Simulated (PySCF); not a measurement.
**What a change does: NMR shielding calculation on C$_{2}$H$_{8}$AlAsS**

System: C$_{2}$H$_{8}$AlAsS.
Method of the first run: GIAO PBE0/pcSseg-1 NMR shielding, non-relativistic, IEF-PCM tetrahydrofuran (PySCF 2.14.0).

The geometry comes from this level: GFN2-xTB. Text and figures count atoms from 1; the logs count them from 0 in places.

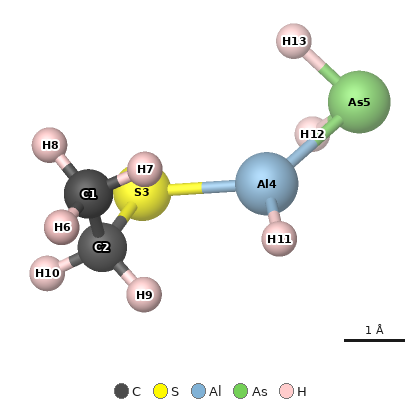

**Figure 1.** The input geometry (ball-and-stick view, seen at a tilt; atoms are numbered from 1 in the order of the input). Sticks mark near contacts. Bond lengths as drawn: Al–As 2.40 Å, Al–H 1.56 Å, Al–S 2.21 Å, As–H 1.52 Å, C–C 1.52 Å, C–H 1.09 Å and C–S 1.84 Å.

## The input, the first run
```
{"job": {"kind": "nmr", "xc": "PBE0", "basis": "pcSseg-1", "solvent": "tetrahydrofuran", "pop": false}, "charge": 0, "multiplicity": 1}
C     -1.857717     0.105803    -0.881535
C     -1.487191    -0.405331     0.495880
S      0.157862    -1.231631     0.487248
Al     1.421867     0.582473     0.502775
As     3.794506     0.402584     0.188820
H     -2.857223     0.537710    -0.863764
H     -1.145921     0.873815    -1.195949
H     -1.836180    -0.703324    -1.608185
H     -1.454155     0.415205     1.217337
H     -2.189849    -1.161659     0.842713
H      0.534780     1.832384     0.783162
H      3.566985    -0.841035     1.032536
H      3.347848    -0.406507    -1.018764
```

The first line tells a small driver script what to run in PySCF; the rest is the geometry in Å.

Command:
```bash
OMP_NUM_THREADS=1 python <driver script> task.json out
```

Hardware: 1 CPU thread, shared host.

## Output (the first run)
```
coarse grid: 50136 points
cycle   1  E = -2956.6329353842  dE = -6.711e-01  |g| = 7.143e-01  |ddm| = 3.225e+00
cycle   2  E = -2956.6386645101  dE = -5.729e-03  |g| = 5.198e-01  |ddm| = 7.466e-01
cycle   3  E = -2956.6724892853  dE = -3.382e-02  |g| = 9.502e-02  |ddm| = 4.641e-01
cycle   4  E = -2956.6743156939  dE = -1.826e-03  |g| = 1.647e-02  |ddm| = 1.160e-01
cycle   5  E = -2956.6743886943  dE = -7.300e-05  |g| = 5.043e-03  |ddm| = 2.226e-02
cycle   6  E = -2956.6743947948  dE = -6.100e-06  |g| = 9.989e-04  |ddm| = 4.764e-03
final grid: 102104 points
cycle   7  E = -2956.6744627590  dE =  1.827e-08  |g| = 1.162e-03  |ddm| = 2.634e-03
cycle   8  E = -2956.6744625716  dE =  1.874e-07  |g| = 1.481e-03  |ddm| = 2.584e-03
cycle   9  E = -2956.6744631050  dE = -5.334e-07  |g| = 8.444e-05  |ddm| = 1.376e-03
cycle  10  E = -2956.6744631069  dE = -1.887e-09  |g| = 1.977e-05  |ddm| = 1.079e-04
cycle  11  E = -2956.6744631070  dE = -7.185e-11  |g| = 2.938e-06  |ddm| = 1.665e-05
converged SCF energy = -2956.6744631070

GIAO shielding tensors (ppm)
atom      isotropic    diamagn.    paramagn.     s11        s22        s33       span
  0 C      160.003     248.880     -88.877    137.456    154.061    188.493     51.037
  1 C      155.527     251.061     -95.534    139.183    150.810    176.588     37.405
  2 S      504.522    1060.508    -555.986    339.211    551.580    622.775    283.564
  3 Al     268.659     796.552    -527.893    185.800    302.762    317.415    131.615
  4 As    2130.944    2882.666    -751.722   1993.081   2032.443   2367.308    374.227
  5 H       30.122      28.549       1.573     25.113     26.506     38.749     13.637
  6 H       30.663      31.264      -0.602     26.550     30.734     34.704      8.154
  7 H       30.254      30.237       0.017     26.608     28.569     35.585      8.977
  8 H       28.630      31.788      -3.158     23.274     27.852     34.764     11.490
  9 H       28.726      30.402      -1.676     22.430     27.347     36.401     13.971
 10 H       26.003      30.149      -4.145     22.436     25.719     29.855      7.419
 11 H       30.321      29.736       0.585     22.419     25.960     42.584     20.165
 12 H       30.292      30.254       0.038     22.360     25.723     42.793     20.434
```

For the second run the input was changed thus:
```diff
-C     -1.857717     0.105803    -0.881535
-C     -1.487191    -0.405331     0.495880
-S      0.157862    -1.231631     0.487248
-Al     1.421867     0.582473     0.502775
-As     3.794506     0.402584     0.188820
-H     -2.857223     0.537710    -0.863764
-H     -1.145921     0.873815    -1.195949
-H     -1.836180    -0.703324    -1.608185
-H     -1.454155     0.415205     1.217337
-H     -2.189849    -1.161659     0.842713
-H      0.534780     1.832384     0.783162
-H      3.566985    -0.841035     1.032536
-H      3.347848    -0.406507    -1.018764
+C     -2.112465     0.113559    -0.854762
+C     -1.688626    -0.333506     0.529843
+S     -0.174790    -1.390624     0.461288
+Al     1.286457     0.246777     0.319164
+As     3.571800    -0.078593     0.196493
+H     -3.035450     0.688326    -0.796369
+H     -1.333111     0.740393    -1.297661
+H     -2.272070    -0.745829    -1.501886
+H     -1.478010     0.532640     1.166629
+H     -2.450568    -0.950414     1.003095
+H      0.643639     1.643186     0.435709
+H      4.463364    -0.758794     1.156218
+H      4.579829     0.292881    -0.817759
```

Predict how the results change.

With the same method and basis, the second run lies 21.8 kcal/mol higher. The HOMO goes from −7.02 to −5.85 eV. The LUMO goes from −1.06 to −1.67 eV. The dipole moment goes from 1.94 to 1.99 D. Of all shieldings, the largest change is that of As5, by −136.4 ppm. The number of SCF iterations is the same.

## Output (the second run)
```
coarse grid: 50136 points
cycle   1  E = -2956.5970282358  dE = -5.754e-01  |g| = 7.188e-01  |ddm| = 3.318e+00
cycle   2  E = -2956.6052693948  dE = -8.241e-03  |g| = 5.090e-01  |ddm| = 7.479e-01
cycle   3  E = -2956.6375273595  dE = -3.226e-02  |g| = 9.865e-02  |ddm| = 4.498e-01
cycle   4  E = -2956.6396087282  dE = -2.081e-03  |g| = 1.697e-02  |ddm| = 1.175e-01
cycle   5  E = -2956.6396902633  dE = -8.154e-05  |g| = 4.736e-03  |ddm| = 2.426e-02
cycle   6  E = -2956.6396956699  dE = -5.407e-06  |g| = 1.032e-03  |ddm| = 4.374e-03
final grid: 102104 points
cycle   7  E = -2956.6397629706  dE =  1.836e-09  |g| = 1.200e-03  |ddm| = 2.568e-03
cycle   8  E = -2956.6397627570  dE =  2.136e-07  |g| = 1.538e-03  |ddm| = 2.408e-03
cycle   9  E = -2956.6397633351  dE = -5.782e-07  |g| = 7.971e-05  |ddm| = 1.333e-03
cycle  10  E = -2956.6397633369  dE = -1.723e-09  |g| = 1.951e-05  |ddm| = 9.766e-05
cycle  11  E = -2956.6397633370  dE = -1.382e-10  |g| = 5.020e-06  |ddm| = 2.884e-05
converged SCF energy = -2956.6397633370

GIAO shielding tensors (ppm)
atom      isotropic    diamagn.    paramagn.     s11        s22        s33       span
  0 C      160.669     248.449     -87.780    138.696    154.983    188.329     49.632
  1 C      157.116     251.205     -94.089    137.291    156.038    178.020     40.728
  2 S      514.296    1059.494    -545.198    391.111    540.786    610.991    219.880
  3 Al     320.272     795.074    -474.802    261.422    346.021    353.374     91.952
  4 As    1994.594    2880.126    -885.532   1770.102   1827.676   2386.005    615.903
  5 H       30.140      28.116       2.023     25.174     26.524     38.720     13.546
  6 H       30.548      30.781      -0.233     26.390     30.603     34.652      8.262
  7 H       30.210      29.655       0.556     26.473     28.497     35.661      9.187
  8 H       28.491      31.606      -3.115     22.948     27.916     34.609     11.661
  9 H       28.739      30.012      -1.273     22.429     27.457     36.332     13.902
 10 H       26.043      29.783      -3.740     21.432     26.429     30.268      8.835
 11 H       29.018      28.829       0.189     20.166     23.865     43.022     22.856
 12 H       28.883      28.698       0.185     20.086     23.669     42.894     22.808
```

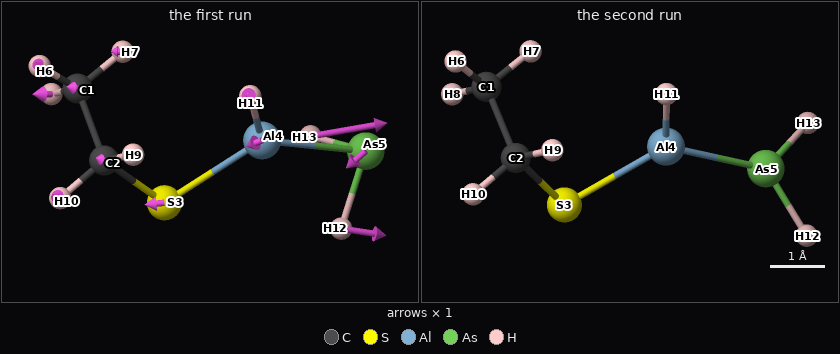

**Figure 2.** The two input geometries at one scale (ball-and-stick view, seen at a tilt). The pink arrows on the first give the shifts of the atoms after the best rigid fit, at true length. The atom that moves furthest after the best rigid fit is H13 (1.47 Å). By element the largest moves are H 1.47 Å, As 0.52 Å, Al 0.40 Å, S 0.38 Å, C 0.25 Å. Among the contacts that change: Al4–As5 2.400 → 2.312 Å, As5–H12 1.520 → 1.476 Å, Al4–H11 1.558 → 1.542 Å, S3–Al4 2.211 → 2.199 Å.

## The two runs side by side

| quantity | the first run | the second run |
| --- | --- | --- |
| outcome | converged | converged |
| total energy (hartree) | −2956.674463 | −2956.639763 |
| HOMO (eV) | −7.02 | −5.85 |
| LUMO (eV) | −1.06 | −1.67 |
| dipole moment (D) | 1.94 | 1.99 |
| shielding of C1 (ppm) | 160.0 | 160.7 |
| shielding of C2 (ppm) | 155.5 | 157.1 |
| shielding of S3 (ppm) | 504.5 | 514.3 |
| shielding of Al4 (ppm) | 268.7 | 320.3 |
| shielding of As5 (ppm) | 2130.9 | 1994.6 |
| shielding of H12 (ppm) | 30.3 | 29.0 |
| shielding of H13 (ppm) | 30.3 | 28.9 |
| SCF iterations | 11 | 11 |
| basis functions | 163 | 163 |
| wall time (shared host) | 19 s | 19 s |

For both runs: Spin–orbit coupling is left out, which matters for the heavy atoms.

Hardware used for the timed runs behind this: one thread of Arm Neoverse V2. The machines were shared with other jobs.
